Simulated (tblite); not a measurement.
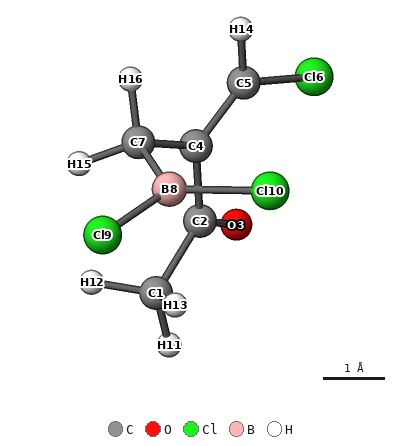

*The input geometry (ball-and-stick view, seen at a tilt; atoms are numbered from 1 in the order of the input).*

Bond lengths as drawn: B–C 1.60 Å, B–Cl 1.72 Å, C–C 1.34 to 1.51 Å, C–Cl 1.70 Å, C–H 1.08 to 1.09 Å and C–O 1.21 Å.

# Frequency calculation, with input and output: C₅H₆BCl₃O

System: C₅H₆BCl₃O.
Method: GFN2-xTB harmonic vibrations, gas phase (tblite 0.8.0).

It belongs to a series of runs on one base structure; here: H on C replaced by Cl.

Input:
```
{"job": {"kind": "ir", "xc": "GFN2-xTB", "basis": "xTB"}, "charge": 0, "multiplicity": 1}
C     -1.137412    -1.121310     1.106019
C     -1.402508    -0.272744    -0.114209
O     -2.458877    -0.326178    -0.699879
C     -0.294886     0.618775    -0.546475
C     -0.300522     1.233763    -1.738656
Cl    -1.519172     1.114129    -2.913794
C      0.898344     0.796259     0.363067
B      1.919033    -0.434725     0.333354
Cl     2.807096    -0.871679     1.736147
Cl     2.180754    -1.297534    -1.126817
H     -1.976133    -1.796980     1.252891
H     -1.030940    -0.493035     1.987325
H     -0.221921    -1.695565     0.982329
H      0.526093     1.860594    -2.045157
H      0.560897     1.008257     1.378086
H      1.442557     1.686917     0.034357
```

The first line tells a small driver script what to run in tblite; the rest is the geometry in Å.

Hardware: 1 CPU thread, shared host.

Launched with:
```bash
OMP_NUM_THREADS=1 python <driver script> task.json out
```

The program's output:
```
mode    cm-1     km/mol
  1      17.2      2.30
  2      33.9      2.27
  3      40.3      2.65
  4      73.2      0.53
  5     165.3      1.90
  6     177.3      0.64
  7     188.8      0.03
  8     208.1      2.95
  9     267.6      1.77
 10     297.2      0.21
 11     346.6      1.39
 12     356.6      1.64
 13     372.3     12.28
 14     460.4      3.97
 15     540.0      4.36
 16     585.4      4.34
 17     636.1      7.90
 18     715.6     24.70
 19     728.7     48.40
 20     802.7     10.60
 21     821.2     28.15
 22     902.0    100.76
 23     975.6    112.30
 24     986.7     12.77
 25     993.6     29.66
 26    1089.8     18.11
 27    1117.6     37.63
 28    1186.0    111.55
 29    1240.0     89.19
 30    1296.0     46.37
 31    1367.2     25.29
 32    1439.0     15.60
 33    1452.2      8.36
 34    1465.4     21.21
 35    1587.8    105.29
 36    1728.6    193.40
 37    2950.1      6.92
 38    2995.5     13.22
 39    3027.1     16.50
 40    3032.5     12.85
 41    3040.4      6.26
 42    3058.2      7.53
```

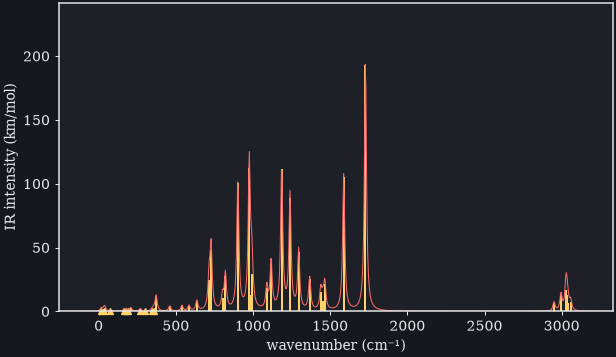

*Harmonic infrared spectrum, unscaled: sticks (degenerate modes added up, dark ones marked on the axis) with a Lorentzian envelope of 16 cm⁻¹ full width, scaled to the tallest stick.*

42 modes from 17 to 3058 cm⁻¹, none imaginary. The strongest line is at 1729 cm⁻¹ (193 km/mol).

Summary:

```json
{"quantity": "outcome", "value": "converged"}
{"quantity": "total energy", "value": "−891.0286 eV"}
{"quantity": "zero-point energy", "value": "63.9950 kcal/mol"}
{"quantity": "wall time", "value": "0.87 s"}
{"quantity": "peak memory", "value": "0.18 GiB"}
```

Hardware used: one thread of Arm Neoverse V1. The machine was shared with other jobs.
